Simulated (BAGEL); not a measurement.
**ROHF/6-31G(d) (density fitting with qzvpp-jkfit, spherical functions) run of CH6NSi (SMILES CN[SiH2])**

Aim: the vertical doublet–quartet gap of CH6NSi at ROHF/6-31G* (density fitting with qzvpp-jkfit, spherical functions), from 2 runs. 

The results are computed with BAGEL 1.2.2.

2 further runs of the same task are left out: 2 set aside as unsound or not needed.

### 1 The system as given

The species is CH6NSi (9 atoms), meant as a doublet with charge 0. As SMILES, `CN[SiH2]`. The coordinates come from a PBE0-D4/def2-TZVP relaxation. This is one conformer, not always the lowest.

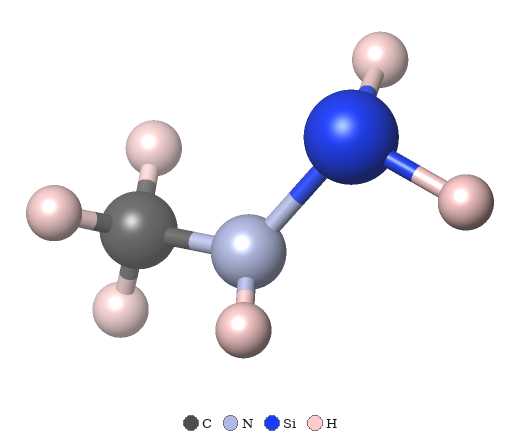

The structure, seen from a chosen angle (carbon dark grey, nitrogen light blue, silicon blue, hydrogen pink).

### 2 A single-point energy at ROHF/6-31G(d) (density fitting with qzvpp-jkfit, spherical functions)

The input, hf.json:

```json
{ "bagel" : [

{
  "title" : "molecule",
  "basis" : "6-31gs.json",
  "df_basis" : "qzvpp-jkfit",
  "angstrom" : true,
  "geometry" : [
    { "atom" : "C", "xyz" : [      -0.456800,       0.543200,      -0.985800 ] },
    { "atom" : "N", "xyz" : [       0.351000,       0.374300,       0.200700 ] },
    { "atom" : "Si", "xyz" : [       0.668300,      -1.140200,       0.954400 ] },
    { "atom" : "H", "xyz" : [      -1.199800,      -0.255900,      -1.036400 ] },
    { "atom" : "H", "xyz" : [       0.125800,       0.513900,      -1.914600 ] },
    { "atom" : "H", "xyz" : [      -1.000400,       1.492200,      -0.954800 ] },
    { "atom" : "H", "xyz" : [       1.016700,       1.117900,       0.345800 ] },
    { "atom" : "H", "xyz" : [      -0.640500,      -1.855800,       1.066000 ] },
    { "atom" : "H", "xyz" : [       1.224200,      -0.836000,       2.307600 ] }
  ]
},

{ "title" : "rohf", "nopen" : 1 },

{ "title" : "print", "file" : "orbitals.molden", "orbitals" : true }

]}
```

The basis set 6-31G* is read from a file made from the Basis Set Exchange's data (not shown).

Started as:

```bash
$ BAGEL_NUM_THREADS=1 BAGEL hf.json > hf.out
```

Output:

```text
* using 1 threads per process

  ===============================================================
  ===============================================================

  *** Geometry ***

  { "atom" : "C", "xyz" : [     -0.863227,      1.026499,     -1.862892 ] },
  { "atom" : "N", "xyz" : [      0.663294,      0.707324,      0.379268 ] },
  { "atom" : "Si", "xyz" : [      1.262904,     -2.154666,      1.803555 ] },
  { "atom" : "H", "xyz" : [     -2.267293,     -0.483581,     -1.958512 ] },
  { "atom" : "H", "xyz" : [      0.237728,      0.971130,     -3.618070 ] },
  { "atom" : "H", "xyz" : [     -1.890482,      2.819849,     -1.804311 ] },
  { "atom" : "H", "xyz" : [      1.921285,      2.112525,      0.653467 ] },
  { "atom" : "H", "xyz" : [     -1.210370,     -3.506954,      2.014448 ] },
  { "atom" : "H", "xyz" : [      2.313403,     -1.579811,      4.360732 ] },

  Number of auxiliary basis functions:      388

  Since a DF basis is specified, we compute 2- and 3-index integrals:
    o Being stored without compression. Storage requirement is 0.010 GB

  Number of basis functions:       58
  Number of electrons      :       33

    * METHOD: MOLECULE                             0.13

  *** Open-shell HF ***

  === Nuclear Repulsion ===
   107.9758273257

      * DIIS with orbital gradients will be used.

  === ROHF iteration (6-31gs.json) ===
      0       -384.53555548          0.04537154           0.04
      1       -384.63469422          0.02755974           0.04
      2       -384.66418167          0.01779468           0.04
      3       -384.68367203          0.00135331           0.04
      4       -384.68406962          0.00048363           0.04
      5       -384.68421099          0.00024691           0.04
      6       -384.68424350          0.00006468           0.04
      7       -384.68427526          0.00001482           0.04
      8       -384.68428256          0.00000456           0.04
      9       -384.68428318          0.00000148           0.04
     10       -384.68428353          0.00000059           0.04
     11       -384.68428350          0.00000024           0.04
     12       -384.68428353          0.00000011           0.04
     13       -384.68428353          0.00000005           0.04
     14       -384.68428353          0.00000002           0.04
     15       -384.68428353          0.00000001           0.04
    * SCF iteration converged.

    * S^2 (ROHF) is 0.7500

    * Permanent dipole moment:
           (   -0.153500,    -0.319007,     0.371467) a.u.

    * METHOD: ROHF                                 0.79

    * METHOD: PRINT                                0.01

  ===============================================================
```

It took 1.1 s on 1 thread of Arm Neoverse V1, shared host; peak memory 0.081 GiB.

### 3 The quartet, same level

The input, calc.json:

```json
{ "bagel" : [

{
  "title" : "molecule",
  "basis" : "6-31gs.json",
  "df_basis" : "qzvpp-jkfit",
  "angstrom" : true,
  "geometry" : [
    { "atom" : "C", "xyz" : [   -0.456800,    0.543200,   -0.985800 ] },
    { "atom" : "N", "xyz" : [    0.351000,    0.374300,    0.200700 ] },
    { "atom" : "Si", "xyz" : [    0.668300,   -1.140200,    0.954400 ] },
    { "atom" : "H", "xyz" : [   -1.199800,   -0.255900,   -1.036400 ] },
    { "atom" : "H", "xyz" : [    0.125800,    0.513900,   -1.914600 ] },
    { "atom" : "H", "xyz" : [   -1.000400,    1.492200,   -0.954800 ] },
    { "atom" : "H", "xyz" : [    1.016700,    1.117900,    0.345800 ] },
    { "atom" : "H", "xyz" : [   -0.640500,   -1.855800,    1.066000 ] },
    { "atom" : "H", "xyz" : [    1.224200,   -0.836000,    2.307600 ] }
  ]
},
{ "title" : "rohf", "charge" : 0, "nopen" : 3 },
{ "title" : "print", "file" : "orbitals.molden", "orbitals" : true }

]}
```

The basis set 6-31G* is read from a file made from the Basis Set Exchange's data (not shown).

Started as:

```bash
$ BAGEL_NUM_THREADS=1 BAGEL calc.json > calc.out
```

Output:

```text
* using 1 threads per process

  ===============================================================
  ===============================================================

  *** Geometry ***

  { "atom" : "C", "xyz" : [     -0.863227,      1.026499,     -1.862892 ] },
  { "atom" : "N", "xyz" : [      0.663294,      0.707324,      0.379268 ] },
  { "atom" : "Si", "xyz" : [      1.262904,     -2.154666,      1.803555 ] },
  { "atom" : "H", "xyz" : [     -2.267293,     -0.483581,     -1.958512 ] },
  { "atom" : "H", "xyz" : [      0.237728,      0.971130,     -3.618070 ] },
  { "atom" : "H", "xyz" : [     -1.890482,      2.819849,     -1.804311 ] },
  { "atom" : "H", "xyz" : [      1.921285,      2.112525,      0.653467 ] },
  { "atom" : "H", "xyz" : [     -1.210370,     -3.506954,      2.014448 ] },
  { "atom" : "H", "xyz" : [      2.313403,     -1.579811,      4.360732 ] },

  Number of auxiliary basis functions:      388

  Since a DF basis is specified, we compute 2- and 3-index integrals:
    o Being stored without compression. Storage requirement is 0.010 GB

  Number of basis functions:       58
  Number of electrons      :       33

    * METHOD: MOLECULE                             0.13

  *** Open-shell HF ***

  === Nuclear Repulsion ===
   107.9758273257

      * DIIS with orbital gradients will be used.

  === ROHF iteration (6-31gs.json) ===
      0       -384.29348470          0.03529008           0.04
      1       -384.40406642          0.02254488           0.04
      2       -384.44439914          0.01214031           0.04
      3       -384.45921915          0.00366142           0.04
      4       -384.46396870          0.00106763           0.04
      5       -384.46465850          0.00042747           0.04
      6       -384.46480142          0.00025317           0.04
      7       -384.46485968          0.00013974           0.04
      8       -384.46488807          0.00005470           0.04
      9       -384.46489312          0.00002328           0.04
     10       -384.46489300          0.00001213           0.04
     11       -384.46489315          0.00000527           0.04
     12       -384.46489316          0.00000250           0.04
     13       -384.46489323          0.00000130           0.04
     14       -384.46489325          0.00000071           0.04
     15       -384.46489326          0.00000041           0.04
     16       -384.46489325          0.00000026           0.04
     17       -384.46489325          0.00000016           0.04
     18       -384.46489325          0.00000007           0.04
     19       -384.46489325          0.00000004           0.04
     20       -384.46489325          0.00000002           0.04
     21       -384.46489325          0.00000001           0.04
     22       -384.46489325          0.00000001           0.04
    * SCF iteration converged.

    * S^2 (ROHF) is 3.7500

    * Permanent dipole moment:
           (    0.666261,    -1.846827,     1.445855) a.u.

    * METHOD: ROHF                                 1.08

    * METHOD: PRINT                                0.01

  ===============================================================
```

Wall time 1.4 s (1 thread of Arm Neoverse V1, shared host); peak memory 0.081 GiB.

### 4 Summary of results

Level: ROHF/6-31G* (density fitting with qzvpp-jkfit, spherical functions).

| quantity | value |
| --- | --- |
| doublet: total energy | -384.68428 Eh |
| doublet: dipole moment | 1.30 D |
| doublet: ⟨S²⟩ | 0.750 |
| quartet: total energy | -384.46489 Eh |
| quartet: dipole moment | 6.20 D |
| quartet: ⟨S²⟩ | 3.750 |
| vertical energy of the quartet above the doublet | 5.970 eV |

What this shows: At this shape the quartet lies 5.97 eV (576 kJ/mol) above the doublet.
